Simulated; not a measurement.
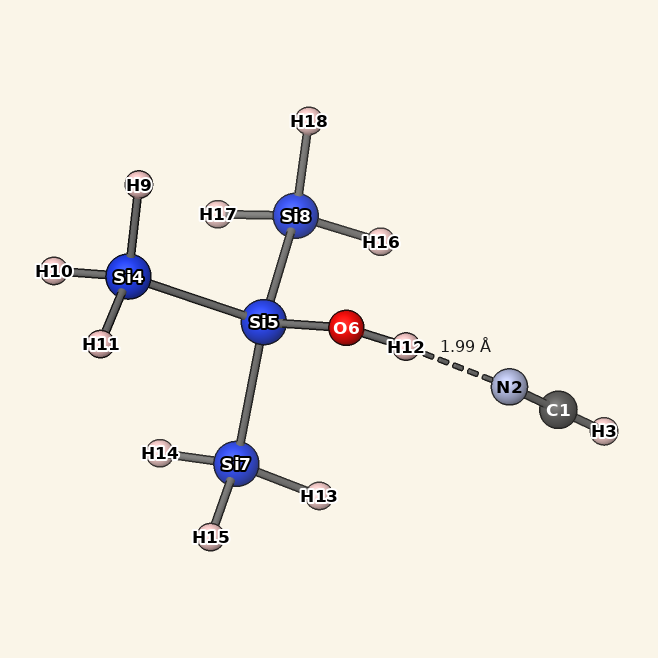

Two molecules or ions; the broken line marks their closest contact (measured against van der Waals radii). The computed structure is the end point of a PBE0-D4/def2-TZVP optimisation. No frequency run is at hand to confirm it as a minimum. Program: an electronic-structure code.

Which two species are they?

CHN and H10OSi4 (`C#N.O[Si]([SiH3])([SiH3])[SiH3]`).

Give the counterpoise-corrected interaction energy (kcal/mol, monomers kept as in the pair) with CCSD(T)/CBS (MP2 limit from def2-TZVPPD and def2-QZVPPD plus CCSD(T) − MP2); r2SCAN-D4/def2-TZVPPD; BLYP-D4/def2-TZVPPD; revPBE-D4/def2-TZVPPD; PBE-D4/def2-TZVPPD; B2PLYP (frozen core)/def2-TZVPPD; ωB97X-V/def2-TZVPPD.

```
                                                                      level  interaction energy (kcal/mol)
CCSD(T)/CBS (MP2 limit from def2-TZVPPD and def2-QZVPPD plus CCSD(T) − MP2)                           −6.6
                                                      r2SCAN-D4/def2-TZVPPD                           −6.5
                                                        BLYP-D4/def2-TZVPPD                           −6.4
                                                      revPBE-D4/def2-TZVPPD                           −6.0
                                                         PBE-D4/def2-TZVPPD                           −6.9
                                           B2PLYP (frozen core)/def2-TZVPPD                           −5.5
                                                        ωB97X-V/def2-TZVPPD                           −6.5
```

Timing: 18 of the runs behind this (inputs of 3 to 18 atoms) needed 3.5 to 15 s of wall time each (median 6.8 s), on one NVIDIA H100 GPU, with 4 threads (processor not recorded). Among them: BLYP-D4/def2-TZVPPD (3 runs), 4.6 to 11 s each; PBE-D4/def2-TZVPPD (3 runs), 3.8 to 7 s each; r2SCAN-D4/def2-TZVPPD (3 runs), 5 to 11 s each; wB97X-V/def2-TZVPPD (3 runs), 6.5 to 13 s each. Each time covers all that its run computed. Some GPUs were shared, so the times are rough. The program was a development build.
